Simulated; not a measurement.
# Charge states of Mg_Al in AlN

Mg on an Al site (Mg_Al) in AlN (P6₃mc), in a supercell of 96 atoms, by r²SCAN. Formation energies are given with chemical potentials of the pure elements. For Al that is the Al-rich limit. Other conditions shift all charge states alike, by an amount that depends on the compounds of Mg too. The solid line is the lowest formation energy, dotted lines continue each charge state, and the slope is the charge.

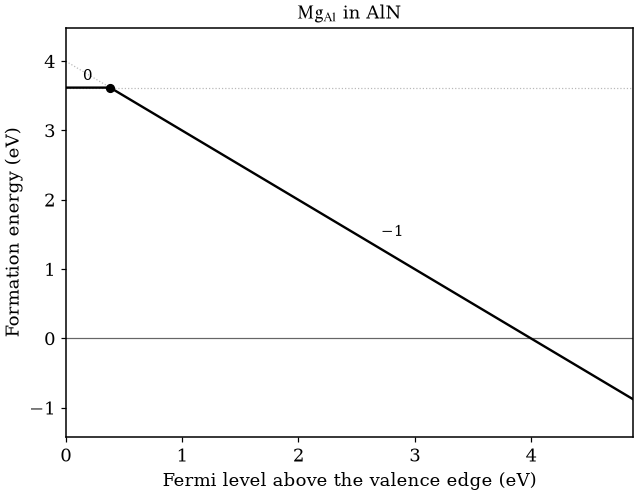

## Questions

1. Which charge state is the lowest with the Fermi level 2.0 eV above the valence edge, and what does the defect cost there?
2. Where is the level ε(0/−1)?
3. Does it act as a donor or an acceptor when the Fermi level is in the middle of the gap?

## Answers

1. −1, at 2.00 eV.
2. 0.38 eV above the valence edge, which is 4.50 eV below the conduction edge.
3. As an acceptor: it is negatively charged.

Where a line runs below zero the crystal would take up the defect until the Fermi level has moved. Charge states from 0 to −1 were run. Charged states carry corrections for the periodic images and the potential's zero, of up to 0.23 eV. The gap is 4.88 eV in r²SCAN, as a rule still less than the measured one. Mg is taken from the pure element. If one of its compounds is more stable under these conditions, the defect costs more, by the same amount in every charge state.

Unless a measurement is named, the values are calculated.

Wall times in the study that this comes from, which may hold more runs than are used here, all on 4 threads of Intel Xeon Gold 6455B (Sapphire Rapids), shared host:

| run | level | formula | atoms | charge | k-mesh | cutoff | wall time |
| --- | --- | --- | --- | --- | --- | --- | --- |
| relaxation of atoms | r2SCAN, spin-polarised | MgAl47N48 | 96 | 0 | 1×1×1 | 500 eV | 1.7 min |
| relaxation of atoms | r2SCAN | MgAl47N48 | 96 | -1 | 1×1×1 | 500 eV | 30 s |
| relaxation of atoms | r2SCAN | AlN | 24 | 0 | 2×2×1 | 500 eV | 1.9 s |
| SCF and fields at the nuclei, from a saved state | r2SCAN, spin-polarised | MgAl47N48 | 96 | 0 | 1×1×1 | 500 eV | 21 s |
| SCF, from a saved state | r2SCAN | MgAl47N48 | 96 | -1 | 1×1×1 | 500 eV | 8.3 s |
| SCF, from a saved state | r2SCAN, spin-polarised | MgAl47N48 | 96 | 0 | 1×1×1 | 500 eV | 22 s |
| SCF | r2SCAN | AlN | 24 | 0 | 2×2×1 | 500 eV | 0.98 s |
| SCF and bands | r2SCAN | AlN | 4 | 0 | 10×10×6 | 500 eV | 1.3 s |
| place-levels (post-processing) | r2SCAN | MgAl47N48 | 96 | 0 | – | – | 0.19 s |

Each time is that of one step. Some steps read the files of earlier runs, which need not all be listed here.
